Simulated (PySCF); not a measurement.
**One shape, several levels: doublet CHN−**

Wanted: a comparison of 6 runs (UBHLYP/aug-cc-pVTZ, UBLYP/aug-cc-pVTZ, UPBE/aug-cc-pVTZ, UPBE0/aug-cc-pVTZ, USVWN5/aug-cc-pVTZ, UCCSD(T)/aug-cc-pVTZ) of doublet CHN−. Input form: a Python script.

The calculation is run with PySCF 2.14.0.

1 further run of the same task is left out (it didn't finish).

## 1. The structure to begin with

The species is CHN− (3 atoms), meant as a doublet with charge -1. SMILES of the parent species: `[C-]#[NH+]`. The coordinates come from a PBE0-D4/def2-TZVP relaxation. That shape belongs to the parent species and isn't relaxed for this state.

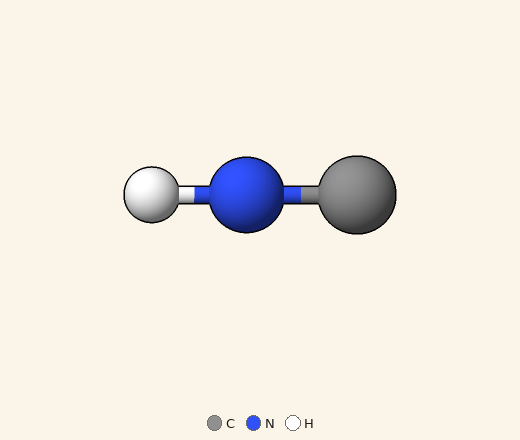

The structure, seen from a chosen angle (carbon grey, nitrogen blue, hydrogen white).

## 2. The energy at UBHLYP/aug-cc-pVTZ (run 1)

Contents of input.py:

```python
from pyscf import gto, dft

mol = gto.M(
    atom='''
C     -1.178188     1.669611    -0.456444
N      0.059356    -0.083280     0.023055
H      1.118831    -1.586331     0.433390
''',
    verbose=4,
    charge=-1,
    max_memory=1860,
    basis='aug-cc-pvtz',
    unit='bohr',
    spin=1,
)

mf = dft.UKS(mol, xc='bhandhlyp')
mf.conv_tol = 1e-10
mf.grids.level = 5
mf.kernel()
if not mf.converged:
    mf = mf.newton().run(mf.mo_coeff, mf.mo_occ)

e_tot = mf.e_tot
print('Final energy', e_tot)
```

Launch:

```
$ OMP_NUM_THREADS=1 python input.py
```

The log of the run:

```text
PySCF version 2.14.0

[INPUT] num. atoms = 3
[INPUT] num. electrons = 15
[INPUT] charge = -1
[INPUT] spin (= nelec alpha-beta = 2S) = 1
[INPUT] symmetry False subgroup None
[INPUT] Mole.unit = bohr
[INPUT] Symbol           X                Y                Z      unit          X                Y                Z       unit  Magmom
[INPUT]  1 C     -0.623470239779   0.883520092301  -0.241539762861 AA   -1.178188000000   1.669611000000  -0.456444000000 Bohr   0.0
[INPUT]  2 N      0.031409842531  -0.044069878125   0.012200180598 AA    0.059356000000  -0.083280000000   0.023055000000 Bohr   0.0
[INPUT]  3 H      0.592059868071  -0.839450214176   0.229340111441 AA    1.118831000000  -1.586331000000   0.433390000000 Bohr   0.0

nuclear repulsion = 24.2874132266562
number of shells = 35
number of NR pGTOs = 141
number of NR cGTOs = 115
basis = aug-cc-pvtz
ecp = {}

[... 32 lines left out ...]
[... the frontier-level lines of each cycle are left out ...]
[... 3 lines left out ...]
[... 5 lines left out ...]
[... 50 lines left out ...]
converged SCF energy = -93.3656925198067  <S^2> = 0.75005995  2S+1 = 2.0000599
Final energy -93.36569251980671
```

Run time: 20 s. Hardware: 1 thread of Arm Neoverse V2, shared host; peak memory 0.59 GiB.

## 3. A single-point energy at UBLYP/aug-cc-pVTZ (run 2)

Contents of input.xyz:

```xyz
3

C     -0.623470     0.883520    -0.241540
N      0.031410    -0.044070     0.012200
H      0.592060    -0.839450     0.229340
```

Contents of run.py:

```python
from pyscf import gto, dft

molecule = gto.M(
    atom='input.xyz',
    charge=-1,
    basis='aug-cc-pvtz',
    max_memory=1860,
    spin=1,
    verbose=4,
)

calc0 = dft.UKS(molecule)
calc0.xc = 'blyp'
calc0.conv_tol = 1e-10
calc0.grids.level = 5
calc0.kernel()
if not calc0.converged:
    calc0 = calc0.newton().run(calc0.mo_coeff, calc0.mo_occ)

energy = calc0.e_tot
print(f'total energy: {energy:.8f} hartree')
```

Launch:

```
$ OMP_NUM_THREADS=1 python run.py
```

The log of the run:

```text
PySCF version 2.14.0

[INPUT] num. atoms = 3
[INPUT] num. electrons = 15
[INPUT] charge = -1
[INPUT] spin (= nelec alpha-beta = 2S) = 1
[INPUT] symmetry False subgroup None
[INPUT] Mole.unit = angstrom
[INPUT] Symbol           X                Y                Z      unit          X                Y                Z       unit  Magmom
[INPUT]  1 C     -0.623470000000   0.883520000000  -0.241540000000 AA   -1.178187546883   1.669610825576  -0.456444448127 Bohr   0.0
[INPUT]  2 N      0.031410000000  -0.044070000000   0.012200000000 AA    0.059356297573  -0.083280230310   0.023054658720 Bohr   0.0
[INPUT]  3 H      0.592060000000  -0.839450000000   0.229340000000 AA    1.118831249310  -1.586330595266   0.433389789408 Bohr   0.0

nuclear repulsion = 24.2874145829517
number of shells = 35
number of NR pGTOs = 141
number of NR cGTOs = 115
basis = aug-cc-pvtz
ecp = {}

[... 34 lines left out ...]
[... the frontier-level lines of each cycle are left out ...]
[... 3 lines left out ...]
[... 50 lines left out ...]
converged SCF energy = -93.402022975199  <S^2> = 0.75004257  2S+1 = 2.0000426
total energy: -93.40202298 hartree
```

Wall time 16 s (1 thread of Arm Neoverse V2, shared host); peak memory 0.59 GiB.

Runs 3 to 4 aren't shown in full; the table further down has their settings and results.

## 4. A single-point energy at USVWN5/aug-cc-pVTZ (run 5)

Contents of calc.py:

```python
from pyscf import gto, dft

mol = gto.Mole()
mol.atom = '''
C     -1.178188     1.669611    -0.456444
N      0.059356    -0.083280     0.023055
H      1.118831    -1.586331     0.433390
'''
mol.verbose = 3
mol.basis = 'aug-cc-pvtz'
mol.charge = -1
mol.unit = 'bohr'
mol.max_memory = 1860
mol.spin = 1
mol.build()

mf = dft.UKS(mol, xc='svwn')
mf.grids.level = 5
mf.conv_tol = 1e-10
mf.kernel()
if not mf.converged:
    mf = mf.newton().run(mf.mo_coeff, mf.mo_occ)

e_final = mf.e_tot
print(f'total energy: {e_final:.8f} hartree')
```

Launch:

```
$ OMP_NUM_THREADS=1 python calc.py
```

The log of the run:

```text
converged SCF energy = -92.6184986628315  <S^2> = 0.75006489  2S+1 = 2.0000649
total energy: -92.61849866 hartree
```

Run time: 13 s. Hardware: 1 thread of Arm Neoverse V2, shared host; peak memory 0.4 GiB.

## 5. The energy at UCCSD(T)/aug-cc-pVTZ (run 6)

Contents of calc.py:

```python
from pyscf import gto, cc

mol = gto.Mole()
mol.atom = [
    ('C', (-0.623470, 0.883520, -0.241540)),
    ('N', (0.031410, -0.044070, 0.012200)),
    ('H', (0.592060, -0.839450, 0.229340)),
]
mol.basis = 'aug-cc-pvtz'
mol.spin = 1
mol.verbose = 3
mol.max_memory = 1860
mol.charge = -1
mol.build()

calc0 = mol.UHF()
calc0.conv_tol = 1e-10
calc0.kernel()
if not calc0.converged:
    calc0 = calc0.newton().run(calc0.mo_coeff, calc0.mo_occ)

mycc = cc.CCSD(calc0, frozen=2)
mycc.kernel()
e_t = mycc.ccsd_t()
e_tot = mycc.e_tot + e_t
print('E(%s) = %.9f' % ('CCSD(T)', e_tot))
```

Launch:

```
$ OMP_NUM_THREADS=1 python calc.py
```

The log of the run:

```text
converged SCF energy = -92.8727543470146  <S^2> = 0.75010476  2S+1 = 2.0001048
E(UCCSD) = -93.22252081642253  E_corr = -0.3497664694079047
UCCSD(T) correction = -0.0183387850504952
E(CCSD(T)) = -93.240859601
```

Run time: 2.9 min. Hardware: 1 thread of Arm Neoverse V2, shared host; peak memory 1.6 GiB.

## 6. Overview of the runs

| run | level | integration grid | frozen core orbitals | energy (Eh) | HOMO energy (eV) | LUMO energy (eV) | ⟨S²⟩ | wall time |
| --- | --- | --- | --- | --- | --- | --- | --- | --- |
| 1 | UBHLYP/aug-cc-pVTZ | 5 | – | -93.365693 | 1.20 | 3.23 | 0.750 | 20 s |
| 2 | UBLYP/aug-cc-pVTZ | 5 | – | -93.402023 | 1.92 | 2.66 | 0.750 | 16 s |
| 3 | UPBE/aug-cc-pVTZ | 5 | – | -93.310322 | 1.70 | 2.54 | 0.750 | 17 s |
| 4 | UPBE0/aug-cc-pVTZ | 5 | – | -93.309593 | 1.35 | 3.30 | 0.750 | 21 s |
| 5 | USVWN5/aug-cc-pVTZ | 5 | – | -92.618499 | 1.74 | 2.25 | 0.750 | 13 s |
| 6 | UCCSD(T)/aug-cc-pVTZ | – | 2 | -93.240860 | 0.53 | 4.32 | 0.750 | 2.9 min |

## 7. Summary of results

```
                                                         quantity         value
                                              run 6: total energy  -93.24086 Eh
run 6: HOMO energy (Hartree–Fock orbitals) (highest over α and β)       0.53 eV
 run 6: LUMO energy (Hartree–Fock orbitals) (lowest over α and β)       4.32 eV
               run 6: correlation energy (2 core orbitals frozen)    -368.1 mEh
                                            run 6: (T) correction    -18.34 mEh
                         run 6: ⟨S²⟩ of the reference determinant         0.750
                                             run 6: T1 diagnostic         0.020
```

Totals of different functionals can't be ranked against each other. In runs 1, 2, 3, 4, 5, 6 the HOMO lies above zero, so the outermost electron may be held by the basis alone. All runs together took 4.4 min, the longest 2.9 min.
